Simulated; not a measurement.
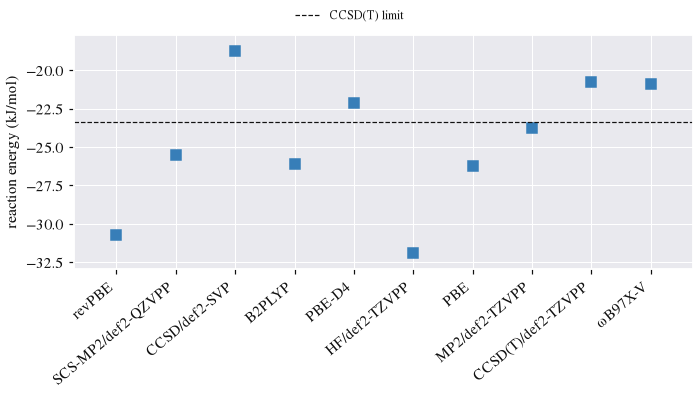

Electronic reaction energy of C₂H₉BSi₂ (CBC1[SiH2][SiH2]1) + HI (I) → CH₄BI (CBI) + CH₆Si₂ (C1[SiH2][SiH2]1) (SMILES in brackets) at several levels (functionals in def2-TZVPP unless a basis is named), isolated molecules at PBE0-D4 triple-zeta geometries, minima by their frequencies, no zero-point or thermal terms. The line is frozen-core CCSD(T) at the basis limit (MP2 extrapolated from triple and quadruple zeta, plus CCSD(T) less MP2 in a smaller set). B2PLYP holds a correlation term that converges slowly with the basis, so part of the distance to the limit is basis error. No dispersion term is added to revPBE, B2PLYP and PBE. The distance of SCS-MP2/def2-QZVPP, CCSD/def2-SVP, MP2/def2-TZVPP and CCSD(T)/def2-TZVPP to the limit includes basis error. Core potentials past Kr.

**What range do the values span, the line included?**

From −31.9 kJ/mol (HF/def2-TZVPP) to −18.7 kJ/mol (CCSD/def2-SVP).

**Give the values.**

```
             level  kJ/mol  less CCSD(T) limit
            revPBE   −30.7                −7.3
SCS-MP2/def2-QZVPP   −25.5                −2.1
     CCSD/def2-SVP   −18.7                 4.7
            B2PLYP   −26.1                −2.7
            PBE-D4   −22.1                 1.3
     HF/def2-TZVPP   −31.9                −8.5
               PBE   −26.2                −2.8
    MP2/def2-TZVPP   −23.7                −0.4
CCSD(T)/def2-TZVPP   −20.8                 2.6
           ωB97X-V   −20.9                 2.5
     CCSD(T) limit   −23.4                 0.0
```

Caveats: outer-core shells are correlated without core-valence functions, which makes the correlated values less sure; spin-orbit coupling is left out, and with I it can shift these values; one conformer of each flexible molecule.
